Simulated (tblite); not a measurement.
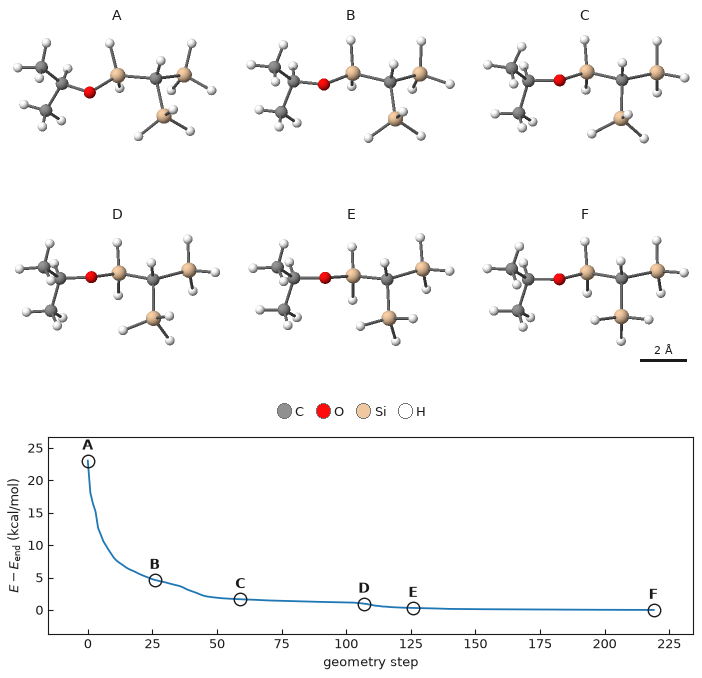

Frames of a relaxation of C₄H₁₆OSi₃, marked on the history of the run. A ball-and-stick model, seen from a free direction.

These are results of GFN2-xTB geometry optimisation, gas phase (tblite 0.8.0), not measurements. 

### Describe the path.

After 219 geometry steps the energy has fallen by 23.0 kcal/mol. An H atom moves most after the best rigid fit: 1.75 Å. Largest moves by element: H 1.75 Å, O 0.69 Å, Si 0.53 Å, C 0.26 Å. Some distances before and after: O–Si 1.713 → 1.615 Å, C–H 1.141 → 1.087 Å, C–Si 1.838 → 1.889 Å, C–Si 1.860 → 1.901 Å. Bond angles that change, for instance: C–O–Si 106.2° → 129.0°, O–Si–C 114.6° → 102.8°, Si–C–Si 105.2° → 113.5°. Among other motions, groups turn about C–Si by about 65°, C–O by about 25°, C–Si by about 25°. Cost: 2 s on 1 thread of Intel(R) Xeon(R) 6975P-C, with other jobs on the host. From step 0 to 26: the O atom moves most (0.44 Å), energy −18.4 kcal/mol. From step 26 to 59: H atoms move most (0.59 Å), energy −2.97 kcal/mol. From step 59 to 107: an H atom moves most (0.46 Å), energy −0.70 kcal/mol. From step 107 to 126: H atoms move most (0.51 Å), energy −0.65 kcal/mol. From step 126 to 219: an H atom moves most (0.40 Å), energy −0.30 kcal/mol.
